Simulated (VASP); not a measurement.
# A VASP study of GaAs (PBE): structure first, properties next, part 2 of 5

Aim: relax GaAs with PBE, compute its properties on that cell and hold them against experiment. The start is a cell from a database of measured crystal structures.

VASP 6.6.1, plane waves and PAW; the level of theory is named at each step.

So far, gap on the k-mesh (eV): step 2 (full relaxation (PBE)) 0.160; step 3 (second relaxation) 0.160. The relaxed cell has a = 5.745 Å (conventional setting).

## 4. Density, ELF and potential (PBE)

Level of this step: PBE; plane waves and PAW (Ga_d, As) (VASP).

The relaxed cell gets a fresh self-consistent run, on a basis set for its own volume, to fix the density and to check the remaining stress.

The input, INCAR:

```
SYSTEM = GaAs
PREC = Accurate
ENCUT = 400
EDIFF = 1E-06
NELM = 100
ISMEAR = 0
SIGMA = 0.05
LREAL = .FALSE.
ALGO = Normal
GGA = PE
NBANDS = 15
LORBIT = 11
LWAVE = .FALSE.
LCHARG = .TRUE.
ISIF = 2
LELF = .TRUE.
LVHAR = .TRUE.
```

The input, POSCAR:

```
GaAs
1.0
    0.0000000000      2.8722583366      2.8722583366
    2.8722583366      0.0000000000      2.8722583366
    2.8722583366      2.8722583366      0.0000000000
Ga As
1 1
Direct
    0.0000000000      0.0000000000      0.0000000000
    0.2500000000      0.2500000000      0.2500000000
```

The input, KPOINTS:

```
Automatic mesh
0
Gamma
6 6 6
0 0 0
```

PAW data sets: Ga_d and As (PBE family, release 64).

Command:

```bash
> mpirun -np 2 vasp_std
```

What it wrote:

```text
[banner, memory and clock lines left out]
running    2 mpi-ranks, on    1 nodes
 distrk:  each k-point on    2 cores,    1 groups
 distr:  one band on    1 cores,    2 groups

 POSCAR found type information on POSCAR GaAs
 POSCAR found :  2 types and       2 ions
 LDA part: xc-table for (Slater+PW92), standard interpolation
|                                                                             |
|           W    W    AA    RRRRR   N    N  II  N    N   GGGG   !!!           |
|           W    W   A  A   R    R  NN   N  II  NN   N  G    G  !!!           |
|           W    W  A    A  R    R  N N  N  II  N N  N  G       !!!           |
|           W WW W  AAAAAA  RRRRR   N  N N  II  N  N N  G  GGG   !            |
|           WW  WW  A    A  R   R   N   NN  II  N   NN  G    G                |
|           W    W  A    A  R    R  N    N  II  N    N   GGGG   !!!           |
|                                                                             |
|     The number of bands has been changed from the values supplied in        |
|     The orbitals not found in the WAVECAR file will be initialized with     |
|     random numbers, which is usually adequate. For correlated               |
|     calculations, however, you should redo the groundstate calculation.     |
|     I found NBANDS = 15. Now, NBANDS = 16.                                  |
|                                                                             |

 POSCAR, INCAR and KPOINTS ok, starting setup
 FFT: planning ... GRIDC
 FFT: planning ... GRID_SOFT
 FFT: planning ... GRID
 WAVECAR not read
 entering main loop
       N       E                     dE             d eps       ncg     rms          rms(c)
DAV:   1     0.739241178599E+02    0.73924E+02   -0.79329E+03   528   0.133E+03
DAV:   2    -0.249943439299E+01   -0.76424E+02   -0.72834E+02   592   0.265E+02
DAV:   3    -0.832125005459E+01   -0.58218E+01   -0.58084E+01   576   0.612E+01
DAV:   4    -0.840365746564E+01   -0.82407E-01   -0.82400E-01   656   0.832E+00
DAV:   5    -0.840471192329E+01   -0.10545E-02   -0.10544E-02   624   0.838E-01    0.277E+00
DAV:   6    -0.826240895375E+01    0.14230E+00   -0.21425E-01   776   0.749E+00    0.166E+00
DAV:   7    -0.824532341673E+01    0.17086E-01   -0.59052E-02   632   0.167E+00    0.561E-01
DAV:   8    -0.824630397213E+01   -0.98056E-03   -0.10208E-02   608   0.113E+00    0.937E-02
DAV:   9    -0.824671489095E+01   -0.41092E-03   -0.95945E-04   624   0.387E-01    0.536E-02
DAV:  10    -0.824678728558E+01   -0.72395E-04   -0.69911E-05   672   0.764E-02    0.292E-02
DAV:  11    -0.824684378562E+01   -0.56500E-04   -0.80467E-05   568   0.662E-02    0.360E-03
DAV:  12    -0.824684410359E+01   -0.31797E-06   -0.12414E-06   552   0.144E-02
   1 F= -.82468441E+01 E0= -.82468269E+01  d E =-.344196E-04
```

Wall time 4.6 s (2 MPI ranks of Intel Xeon Platinum 8488C (Sapphire Rapids), shared host); peak memory 0.25 GiB.

OUTCAR, selected parts (step 4):

```text
The static configuration has the point symmetry T_d .

 Found     16 irreducible k-points:

   k-points           NKPTS =     16   k-points in BZ     NKDIM =     16   number of bands    NBANDS=     16

   NELECT =      18.0000    total number of electrons

 E-fermi :   3.5916

 k-point     1 :       0.0000    0.0000    0.0000
  band No.  band energies     occupation
    ...
      5     -11.1706      2.00000
      6      -8.8912      2.00000
      7       3.5042      1.98656
      8       3.5042      1.98656
      9       3.5042      1.98656
     10       3.6641      0.04032
     11       7.2084      0.00000
     12       7.2084      0.00000
     13       7.2084      0.00000
     14      10.9408      0.00000
    ...

 k-point     2 :       0.1667    0.0000    0.0000
  band No.  band energies     occupation
    ...
      5     -11.1708      2.00000
      6      -8.5931      2.00000
      7       0.7980      2.00000
      8       3.1497      2.00000
      9       3.1497      2.00000
     10       4.9357      0.00000
     11       7.7254      0.00000
     12       7.7254      0.00000
     13       8.0355      0.00000
     14      12.2703      0.00000
    ...

  Total       -0.0117519     -0.0117519     -0.0117519     -0.0000000     -0.0000000      0.0000000
  in kB       -0.3973001     -0.3973001     -0.3973001     -0.0000000     -0.0000000      0.0000000
  external PRESSURE =      -0.3973001 kB  Pullay stress =       0.0000000 kB

 POSITION                                       TOTAL-FORCE (eV/Angst)
 -----------------------------------------------------------------------------------
      0.00000      0.00000      0.00000         0.000000      0.000000     -0.000000
      1.43613      1.43613      1.43613        -0.000000     -0.000000      0.000000
 -----------------------------------------------------------------------------------
    total drift:                                0.000003      0.000003      0.000003

  FREE ENERGIE OF THE ION-ELECTRON SYSTEM (eV)
  ---------------------------------------------------
  free  energy   TOTEN  =        -8.2468441036 eV

  energy  without entropy=       -8.2468096840  energy(sigma->0) =       -8.24682689

[... 10 parts as in an earlier step ...]

[... 3 further parts left out ...]
```

This step gave:

```yaml
scf_cycles: 12
bands: 16
pressure: -0.03973 GPa
```

Valence electrons inside each PAW sphere by angular momentum. Sphere charges, by row:

```
atom  s (e)  p (e)  d (e)  tot (e)
 Ga1  0.879  0.758  9.986    11.62
 As2   1.21   1.57  0.028    2.808
```

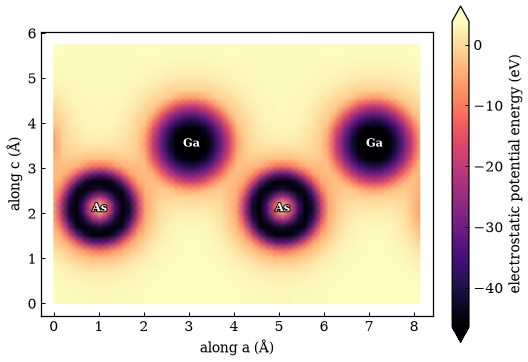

Electrostatic potential energy in the ac plane of a cell with a along [110], b along [-110] and c along [001] of the cube at fractional y = 0.000, with atoms of Ga and As within 0.2 Å of it. With pseudopotentials it is smooth inside the atoms' cores, unlike the true potential. The map starts off the cell's origin, so that atoms lie inside it.

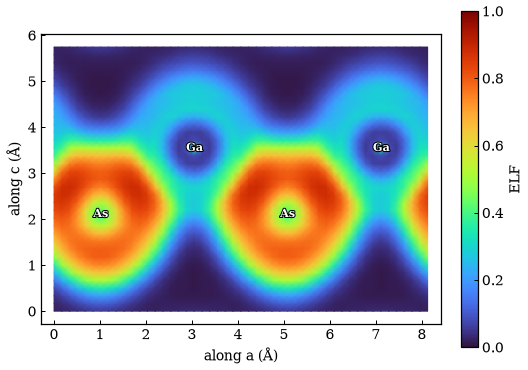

ELF in the ac plane of a cell with a along [110], b along [-110] and c along [001] of the cube at fractional y = 0.000, with atoms of Ga and As within 0.2 Å of it. It is the smooth field of the valence electrons, not physical close to the nuclei. The map starts off the cell's origin, so that atoms lie inside it.

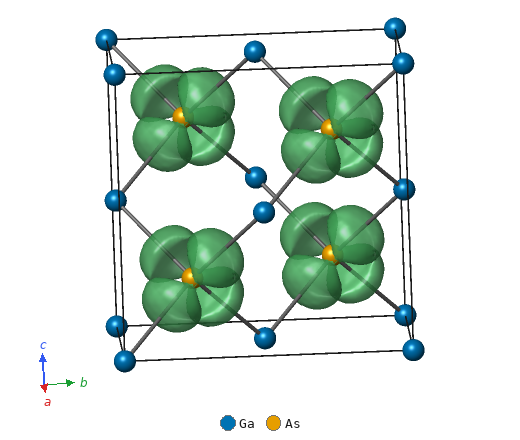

Surface of ELF = 0.8. Bonds to atoms that aren't drawn are left out.

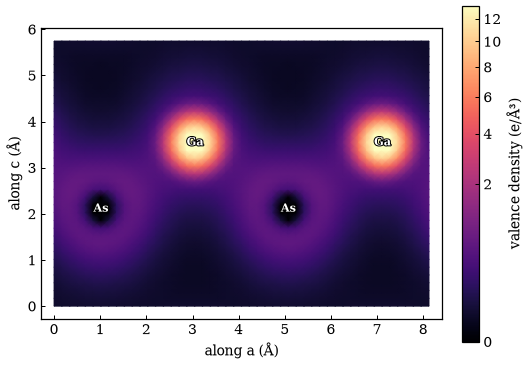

Valence density in the ac plane of a cell with a along [110], b along [-110] and c along [001] of the cube at fractional y = 0.000, with atoms of Ga and As within 0.2 Å of it. It is the smooth field of the valence electrons, not physical close to the nuclei. The map starts off the cell's origin, so that atoms lie inside it. The colour scale is stretched toward low values.

In this run the pressure is -0.04 GPa, small enough to go on.

## 5. Band structure (PBE)

Levels along the symmetry lines show where the bands peak and cross; KPOINTS_OPT computes them in the converged potential.

The input, INCAR:

```
SYSTEM = GaAs
PREC = Accurate
ENCUT = 400
EDIFF = 1E-06
NELM = 100
ISMEAR = 0
SIGMA = 0.05
LREAL = .FALSE.
ALGO = Normal
GGA = PE
NBANDS = 21
LORBIT = 11
LWAVE = .FALSE.
LCHARG = .FALSE.
KPAR = 2
```

POSCAR is that of step 4.

KPOINTS is that of step 4.

The input, KPOINTS_OPT:

```
Line mode
16
Line-mode
Reciprocal
  0.00000000   0.00000000   0.00000000 GAMMA
  0.50000000   0.00000000   0.50000000 X

  0.50000000   0.00000000   0.50000000 X
  0.50000000   0.25000000   0.75000000 W

  0.50000000   0.25000000   0.75000000 W
  0.37500000   0.37500000   0.75000000 K

  0.37500000   0.37500000   0.75000000 K
  0.00000000   0.00000000   0.00000000 GAMMA

  0.00000000   0.00000000   0.00000000 GAMMA
  0.50000000   0.50000000   0.50000000 L

  0.50000000   0.50000000   0.50000000 L
  0.62500000   0.25000000   0.62500000 U

  0.62500000   0.25000000   0.62500000 U
  0.50000000   0.25000000   0.75000000 W

  0.50000000   0.25000000   0.75000000 W
  0.50000000   0.50000000   0.50000000 L

  0.50000000   0.50000000   0.50000000 L
  0.37500000   0.37500000   0.75000000 K

  0.62500000   0.25000000   0.62500000 U
  0.50000000   0.00000000   0.50000000 X
```

Command:

```bash
> mpirun -np 2 vasp_std
```

What it wrote:

```text
[... set-up lines as in an earlier step ...]
 entering main loop
       N       E                     dE             d eps       ncg     rms          rms(c)
DAV:   1     0.934392202603E+02    0.93439E+02   -0.72545E+03   729   0.103E+03
DAV:   2     0.514246981853E+00   -0.92925E+02   -0.85858E+02   715   0.270E+02
DAV:   3    -0.825178479871E+01   -0.87660E+01   -0.86979E+01   801   0.590E+01
DAV:   4    -0.840293670139E+01   -0.15115E+00   -0.15110E+00   772   0.821E+00
DAV:   5    -0.840469376873E+01   -0.17571E-02   -0.17570E-02   799   0.865E-01    0.277E+00
DAV:   6    -0.826240006138E+01    0.14229E+00   -0.15867E-01  1007   0.571E+00    0.166E+00
DAV:   7    -0.824527083349E+01    0.17129E-01   -0.50276E-02   799   0.128E+00    0.564E-01
DAV:   8    -0.824629356855E+01   -0.10227E-02   -0.89636E-03   752   0.822E-01    0.955E-02
DAV:   9    -0.824671467641E+01   -0.42111E-03   -0.85938E-04   780   0.292E-01    0.547E-02
DAV:  10    -0.824678590491E+01   -0.71228E-04   -0.57571E-05   796   0.532E-02    0.301E-02
DAV:  11    -0.824684379285E+01   -0.57888E-04   -0.69216E-05   722   0.469E-02    0.309E-03
DAV:  12    -0.824684414034E+01   -0.34748E-06   -0.11664E-06   782   0.911E-03
   1 F= -.82468441E+01 E0= -.82468269E+01  d E =-.344421E-04
 Start KPOINTS_OPT (optional k-point list driver)
k-point batch [1-16\160]
       N       E                     dE             ncg
DAV:   1    -0.235755549295E+03   -0.47912E+04      728
DAV:   2    -0.176750610032E+04   -0.15318E+04      730
DAV:   3    -0.191995756354E+04   -0.15245E+03      756
DAV:   4    -0.192264234563E+04   -0.26848E+01      825
DAV:   5    -0.192266871128E+04   -0.26366E-01      792
DAV:   6    -0.192266934071E+04   -0.62942E-03      859
DAV:   7    -0.192266935919E+04   -0.18487E-04      809
DAV:   8    -0.192266935973E+04   -0.53554E-06      619
[...]
k-point batch [145-160\160]
       N       E                     dE             ncg
DAV:   1    -0.322721794107E+03   -0.92540E+04      733
DAV:   2    -0.188779423920E+04   -0.15651E+04      731
DAV:   3    -0.204824678190E+04   -0.16045E+03      837
DAV:   4    -0.205139110345E+04   -0.31443E+01      792
DAV:   5    -0.205142213427E+04   -0.31031E-01      779
DAV:   6    -0.205142318129E+04   -0.10470E-02      978
DAV:   7    -0.205142319309E+04   -0.11805E-04      755
DAV:   8    -0.205142319353E+04   -0.44047E-06      685
```

The job ended after 24 s (2 MPI ranks; peak memory 0.31 GiB; 47 s of CPU time).

OUTCAR, selected parts (step 5):

```text
   k-points           NKPTS =     16   k-points in BZ     NKDIM =     16   number of bands    NBANDS=     21

   NELECT =      18.0000    total number of electrons

 E-fermi :   3.5916

 k-point     1 :       0.0000    0.0000    0.0000
  band No.  band energies     occupation
    ...
      5     -11.1707      2.00000
      6      -8.8912      2.00000
      7       3.5042      1.98655
      8       3.5042      1.98655
      9       3.5042      1.98655
     10       3.6641      0.04035
     11       7.2084      0.00000
     12       7.2084      0.00000
     13       7.2084      0.00000
     14      10.9408      0.00000
    ...

  Total       -0.0120322     -0.0120322     -0.0120322      0.0000000     -0.0000000      0.0000000
  in kB       -0.4067773     -0.4067773     -0.4067773      0.0000000     -0.0000000      0.0000000
  external PRESSURE =      -0.4067773 kB  Pullay stress =       0.0000000 kB

 POSITION                                       TOTAL-FORCE (eV/Angst)
 -----------------------------------------------------------------------------------
      0.00000      0.00000      0.00000        -0.000000     -0.000000      0.000000
      1.43613      1.43613      1.43613         0.000000      0.000000     -0.000000
 -----------------------------------------------------------------------------------
    total drift:                                0.000003      0.000003      0.000003

  FREE ENERGIE OF THE ION-ELECTRON SYSTEM (eV)
  ---------------------------------------------------
  free  energy   TOTEN  =        -8.2468441403 eV

  energy  without entropy=       -8.2468096982  energy(sigma->0) =       -8.24682692

[... 10 parts as in an earlier step ...]

[... 6 further parts left out ...]
```

Spin-orbit coupling is off here; it would split degenerate levels, and it lifts a valence top of As p states by about 0.1 eV.

This step gave:

```yaml
bands: 21
pressure: -0.04068 GPa
least_gap_on_mesh_and_path: 0.1597 eV
least_direct_gap_on_mesh_and_path: 0.1599 eV
```

Electronic bands along the path, in eV, zero at the valence-band top; v1 is the highest filled band, c1 the lowest empty one:

```
    point     v3     v2     v1    c1    c2    c3    c4
        Γ   0.00   0.00   0.00  0.16  3.70  3.70  3.70
        X  -6.61  -2.52  -2.52  1.54  1.67  9.78  9.78
        W  -6.44  -3.32  -3.13  4.39  4.69  5.25  6.01
        K  -6.44  -3.62  -2.12  1.98  4.52  7.69  7.83
        Γ   0.00   0.00   0.00  0.16  3.70  3.70  3.70
        L  -6.39  -1.07  -1.07  0.86  4.61  4.61  7.70
        U  -6.44  -3.62  -2.12  1.98  4.52  7.69  7.83
        W  -6.44  -3.32  -3.13  4.39  4.69  5.25  6.01
        L  -6.39  -1.07  -1.07  0.86  4.61  4.61  7.70
        K  -6.44  -3.62  -2.12  1.98  4.52  7.69  7.83
jump to U  -6.44  -3.62  -2.12  1.98  4.52  7.69  7.83
        X  -6.61  -2.52  -2.52  1.54  1.67  9.78  9.78
```

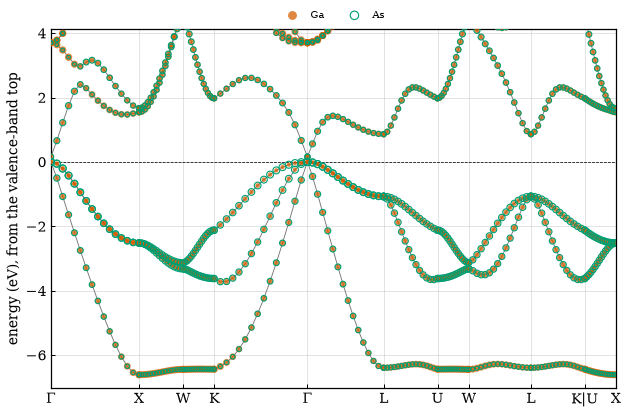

Electronic bands along the path; dots are coloured as in the legend, and their area grows with the weight.

The path finds the gap of the mesh within 0.02 eV, so the mesh comes close to both band edges.

## 6. Density of states (PBE)

A density of states needs more k-points than a total energy; ISMEAR = -5 takes tetrahedra, and LORBIT projects the states on the PAW spheres. The mesh is finer than in the run before.

INCAR, as its differences from that of step 5:

```diff
@@ -5,3 +5,3 @@
 NELM = 100
-ISMEAR = 0
+ISMEAR = -5
 SIGMA = 0.05
@@ -15 +15,2 @@
 KPAR = 2
+NEDOS = 2001
```

POSCAR is that of step 5.

The input, KPOINTS:

```
Automatic mesh
0
Gamma
9 9 9
0 0 0
```

Command:

```bash
> mpirun -np 2 vasp_std
```

What it wrote:

```text
[... set-up lines as in an earlier step ...]
 entering main loop
       N       E                     dE             d eps       ncg     rms          rms(c)
DAV:   1     0.947454980817E+02    0.94745E+02   -0.71477E+03  1555   0.978E+02
DAV:   2     0.119221163753E+01   -0.93553E+02   -0.87224E+02  1557   0.265E+02
DAV:   3    -0.824978017960E+01   -0.94420E+01   -0.93692E+01  1724   0.615E+01
DAV:   4    -0.842127083090E+01   -0.17149E+00   -0.17142E+00  1749   0.874E+00
DAV:   5    -0.842298571419E+01   -0.17149E-02   -0.17148E-02  1730   0.876E-01    0.276E+00
DAV:   6    -0.828497210401E+01    0.13801E+00   -0.15527E-01  2194   0.565E+00    0.165E+00
DAV:   7    -0.826843111974E+01    0.16541E-01   -0.49332E-02  1721   0.126E+00    0.558E-01
DAV:   8    -0.826935569062E+01   -0.92457E-03   -0.86423E-03  1688   0.809E-01    0.950E-02
DAV:   9    -0.826975505195E+01   -0.39936E-03   -0.82840E-04  1688   0.283E-01    0.539E-02
DAV:  10    -0.826982278117E+01   -0.67729E-04   -0.56102E-05  1790   0.530E-02    0.295E-02
DAV:  11    -0.826987783072E+01   -0.55050E-04   -0.66511E-05  1600   0.459E-02    0.305E-03
DAV:  12    -0.826987817105E+01   -0.34034E-06   -0.10829E-06  1735   0.908E-03
   1 F= -.82698782E+01 E0= -.82698782E+01  d E =0.000000E+00
```

Run time: 10 s. Hardware: 2 MPI ranks; peak memory 0.3 GiB; 19 s of CPU time.

OUTCAR, selected parts (step 6):

```text
   k-points           NKPTS =     35   k-points in BZ     NKDIM =     35   number of bands    NBANDS=     21

   NELECT =      18.0000    total number of electrons

 E-fermi :   3.4968

 k-point     1 :       0.0000    0.0000    0.0000
  band No.  band energies     occupation
    ...
      5     -11.1667      2.00000
      6      -8.8998      2.00000
      7       3.4952      2.00000
      8       3.4952      2.00000
      9       3.4952      2.00000
     10       3.6580      0.00000
     11       7.2062      0.00000
     12       7.2062      0.00000
     13       7.2062      0.00000
     14      10.9340      0.00000
    ...

  Total       -0.0033983     -0.0033983     -0.0033983      0.0000000      0.0000000     -0.0000000
  in kB       -0.1148860     -0.1148860     -0.1148860      0.0000000      0.0000000     -0.0000000
  external PRESSURE =      -0.1148860 kB  Pullay stress =       0.0000000 kB

  FREE ENERGIE OF THE ION-ELECTRON SYSTEM (eV)
  ---------------------------------------------------
  free  energy   TOTEN  =        -8.2698781711 eV

  energy  without entropy=       -8.2698781711  energy(sigma->0) =       -8.26987817

[... 7 parts as in an earlier step ...]

[... 10 further parts left out ...]
```

Numbers from this step:

```
irreducible k-points           : 35
free energy (TOTEN)            : -8.270 eV
Fermi energy                   : 3.497 eV
pressure                       : -0.01149 GPa
gap on the k-mesh              : 0.1628 eV
least direct gap on the k-mesh : 0.1628 eV
```

The density of states has structure finer than the step of the table below, so its rows give means over 2 eV, whole bins alone (the curve runs from -12.0 to 8.06 eV). Peaks (eV: height): total -6.2: 2.95, -3.5: 1.91, 2.3: 1.99, 4.4: 2.18; As p -6.2: 0.426, -3.5: 0.475, -1.6: 0.512, 2.3: 0.282; Ga p -2.4: 0.285, 4.4: 0.430, 5.7: 0.343, 7.3: 0.425; Ga s -6.2: 1.09, 2.3: 0.335; As s -10.1: 1.09.

States under -12.0 eV and over 8.1 eV are left out. The density of states by energy, zero at the valence-band top; means over each step; values in states/eV/cell:

```
energy (eV)  total     As p    Ga p     Ga s    As s
        -10  0.689  0.00213  0.0229   0.0366   0.369
         -8      0        0       0        0       0
         -6  0.776    0.113  0.0218    0.282  0.0403
         -4  0.531    0.120  0.0622   0.0545  0.0250
         -2   1.48    0.461   0.237   0.0258  0.0117
          0  0.210   0.0806  0.0289  0.00172  9.2e-4
          2  0.984    0.137  0.0878    0.165  0.0615
          4   1.16    0.138   0.224   0.0576  0.0316
          6   1.18    0.165   0.249   0.0216  0.0176
```

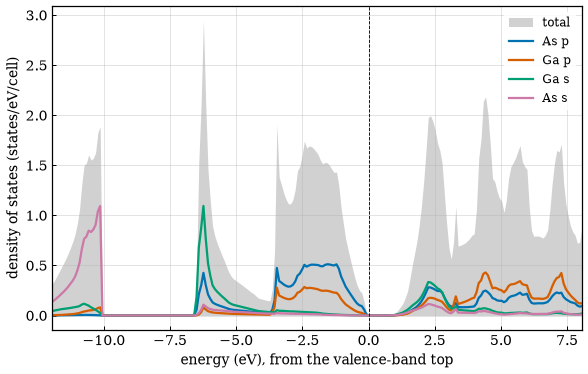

Density of states, plotted against energy.

The gap on this mesh is 0.16 eV. In the top eV of the valence band the largest shares in the PAW spheres are As p 39 % and Ga p 14 %; in the lowest eV of the conduction band, Ga s 27 %, As s 16 % and As p 12 %. The rest lies in smaller channels or between the spheres.

[end of part 2 of 5]

[Lines on the potential files, build, host, timing and source positions are cut from VASP's logs without a mark.]

[Logs are printed without paths, hosts, clocks, repeated set-up lines and the standing remarks that a program may print on its own settings, such as how far it seeks lower states.]

[Hosts, paths, dates, database ids (printed as entryN), source tags and the programs' standing remarks are cut or masked in the printed files.]

[A measured line is paired with the nearest computed mode of its activity, which favours agreement.]

[In band tables of VASP the shares of atoms and orbitals are scaled to a sum of 1 inside the atoms' spheres.]
